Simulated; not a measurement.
SiH2O: single-point calculation

SiH2O, computed with SVWN5/def2-TZVP, RKS.

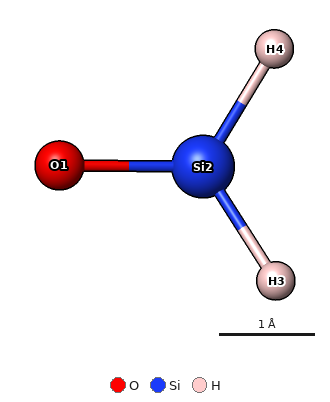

**Figure 1.** The input geometry (ball-and-stick view, seen on its broad side; atoms are numbered from 1 in the order of the input). Bond lengths as drawn: H–Si 1.45 to 1.46 Å and O–Si 1.55 Å.

### Input file
```yaml
crystal:
  periodic: [false, false, false]
  atoms:
    - {symbol: O, position_ang: [0.620620, 0.773130, 0.922250]}
    - {symbol: Si, position_ang: [0.265700, -0.486780, 0.099960]}
    - {symbol: H, position_ang: [-0.486750, -1.551770, 0.745190]}
    - {symbol: H, position_ang: [1.207110, -0.943230, -0.911740]}
basis:
  gaussian: {orbitals: def2-TZVP}
hamiltonian: {xc: {name: SVWN5}}
```

Machine: 1 thread of Intel Xeon @ 2.50GHz (Skylake/Cascade Lake), 189 GiB of memory available, shared host.

Launch command:
```bash
dft run run.yaml --threads 1 --pin off --max-ram 2610MiB --events-out events.jsonl --progress --plain --runs-dir runs
```

### What the program printed
```
Functional definition: SVWN5
  name "SVWN5"
  exchange = slater_x
  correlation = vwn5_c
491 factors; their error is unknown
mean field evaluation 1: about -9901.4945 eV, gradient 7.2e1 eV
mean field evaluation 2: about -9720.3694 eV, gradient 2.0e2 eV
mean field evaluation 4: about -9910.6702 eV, gradient 1.4e1 eV
mean field evaluation 8: about -9911.2482 eV, gradient 1.0e-1 eV
mean field evaluation 16: about -9911.2407 eV, gradient 3.8e-5 eV
mean field -9911.24066809 eV, -364.2313764720 hartree, gradient 3.8e-5 eV, S^2 0.000000; 0 other end points of the search recorded, 0 dependent functions left out
reference -9911.24069861 eV, -364.2313775935 hartree; 12, 12 occupied and 68, 68 virtual orbitals, 491 factors
Total energy: -9911.24069861 eV, -364.2313775935 hartree
```

### Results in brief

| quantity | value |
| --- | --- |
| outcome | converged |
| total energy | −364.231378 hartree |
| basis functions | 80 |
| SCF solution under orbital rotations | stable |
| wall time | 0.87 s |
| peak memory | 0.092 GiB |
